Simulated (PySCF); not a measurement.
## Electronic structure of C$_{6}$H$_{14}$Si$_{3}$ in real space

```xyz
23

C     3.2536    0.8313   -1.8987
C     2.7802    0.8061   -0.6681
C     2.7474   -0.4224    0.1949
C     1.3724   -0.7335    0.5425
C     0.2199   -0.9622    0.8119
Si   -1.5855   -1.1992    1.1415
C    -2.1667   -2.6545    0.0589
Si   -2.6256    0.7985    0.5526
Si   -1.3027    2.2860   -0.6258
H     3.2526    1.7308   -2.4905
H     3.6676   -0.0472   -2.3680
H     2.3572    1.6950   -0.2186
H     3.3124   -0.2441    1.1168
H     3.1938   -1.2711   -0.3307
H    -1.6958   -1.6191    2.5521
H    -3.2183   -2.8713    0.2250
H    -2.0405   -2.4279   -0.9964
H    -1.6053   -3.5604    0.2682
H    -3.1442    1.4483    1.7705
H    -3.8545    0.5075   -0.2110
H    -2.0633    3.3004   -1.3634
H    -0.4021    3.0306    0.2592
H    -0.4573    1.6053   -1.6104
```

Geometry: GFN2-xTB.

Level of theory: PBE0/pcSseg-1, SCF density, gas phase, non-relativistic (PySCF).

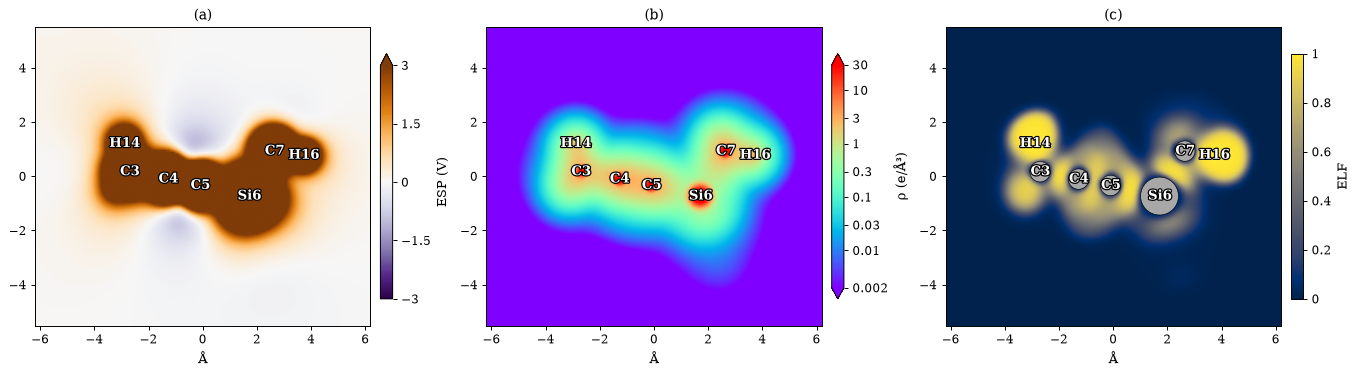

Figure 1. (a) electrostatic potential; (b) electron density; (c) electron localisation function on the plane of atoms Si6, C7 and H16. Grey discs cover the atomic cores in the ELF map.

**Read the bonding off the picture.**

The section cuts through C, Si and H sites.
C–C (1.21 Å): the density is about 2.7 e/Å³ at the midpoint; the ELF peaks at about 0.85 between the atoms: a multiple bond.
C–Si (1.85 Å): the density is about 0.91 e/Å³ at the midpoint; the ELF peaks at about 0.95 between the atoms (a covalent bond).
C–H (1.09 Å): ρ is about 2 e/Å³ halfway; the ELF climbs to about 1 towards the hydrogen, as it does in any bond to H (a covalent bond by its length).
C–Si (1.90 Å): ρ is about 0.9 e/Å³ halfway; the ELF peaks at about 0.95 between the atoms; localised, covalent bonding.
In this plane, outside the dense part of the molecule, the potential is most negative (−1.0 V) near C5.

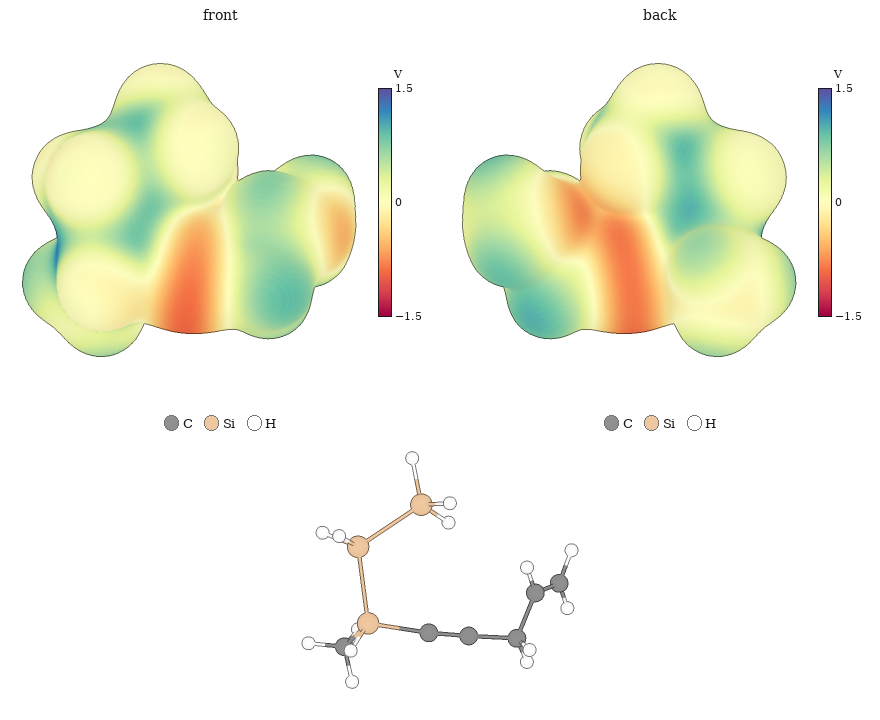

Figure 2. The molecular electrostatic potential painted on the density surface at 0.002 e/bohr³, seen from the front and from behind; the colour scale runs from red (negative) to blue (positive). The bare structure is drawn below in the same view.

**Which sites attract a positive test charge, and which a negative one?**

A positive charge is drawn to the negative regions and a negative charge to the positive ones. The most negative region (about −0.9 V) lies over C4 and C5, the most positive (about +1.1 V) over Si6 and Si8.

**What dipole moment does the calculation give?**

Its dipole moment is 1.00 D.

The PBE0/pcSseg-1 NMR shielding run behind this (23 atoms in its input) took 84 s (wall time) on one thread of Arm Neoverse V1, with a peak memory of 1.1 GiB. The host was shared with other jobs.
